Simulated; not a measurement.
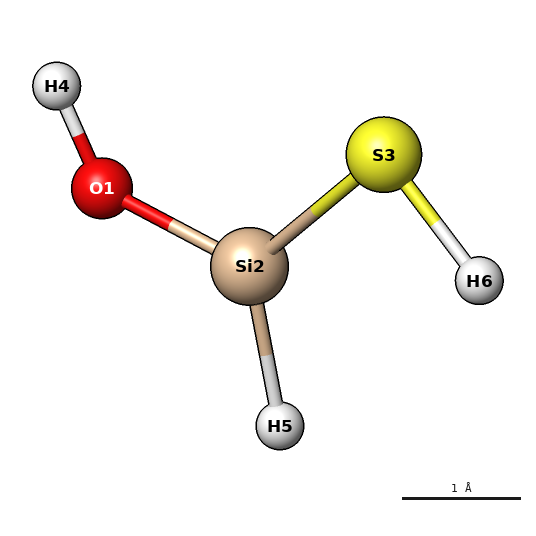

Atoms carry their numbers in the input. The species has charge +1 and is a spin singlet. Computed geometry: PBE0-D4/def2-TZVP optimisation. No frequency run is at hand to confirm it as a minimum.

List the bonds and their lengths.

| bond | length (Å) | order |
| --- | --- | --- |
| O1–Si2 | 1.571 | single |
| O1–H4 | 0.964 | single |
| Si2–S3 | 2.035 | single |
| Si2–H5 | 1.465 | single |
| S3–H6 | 1.353 | single |

Cost: the PBE0-D4/def2-TZVP relaxation behind this (6 atoms in its input) took 14 s (wall time) on 2 threads of AMD EPYC 7R13. The host was shared, so the time is rough. The program was a development build.
